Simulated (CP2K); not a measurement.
# 2-methylthiopyridine: bond lengths and angles

2-methylthiopyridine (C₆H₇NS), its geometry optimised with PBE in CP2K. Hydrogen atoms carry no label.

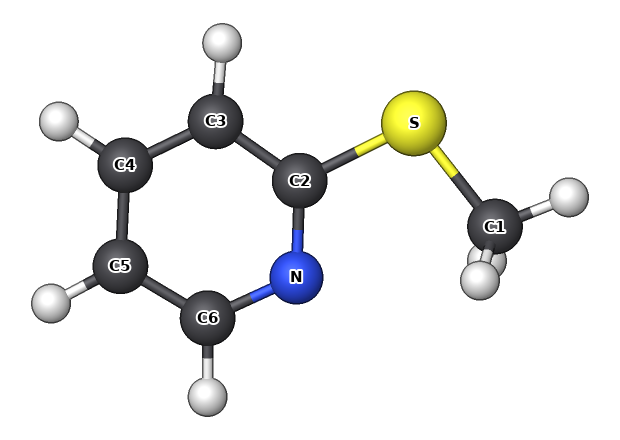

All atoms other than hydrogen lie in one plane, to within 0.01 Å. Among the bonds without hydrogen the shortest is a C–N bond with 1.342 Å, the longest a C–S bond with 1.805 Å.

| bond | length (Å) |
| --- | --- |
| C1–S | 1.805 |
| S–C2 | 1.764 |
| C2–C3 | 1.412 |
| C2–N | 1.342 |
| C3–C4 | 1.387 |
| C4–C5 | 1.402 |
| C5–C6 | 1.392 |
| C6–N | 1.349 |

| angle | degrees |
| --- | --- |
| C1–S–C2 | 100.8 |
| S–C2–C3 | 117.7 |
| S–C2–N | 119.1 |
| C3–C2–N | 123.2 |
| C2–C3–C4 | 118.4 |
| C3–C4–C5 | 119.2 |
| C4–C5–C6 | 118.0 |
| C5–C6–N | 124.1 |
| C2–N–C6 | 117.1 |

Cost of the run (CP2K, relaxation, PBE, C6H7NS, 15 atoms, basis TZV2P-MOLOPT): 3.6 min of wall time on 2 threads of Arm Neoverse V1, shared host.
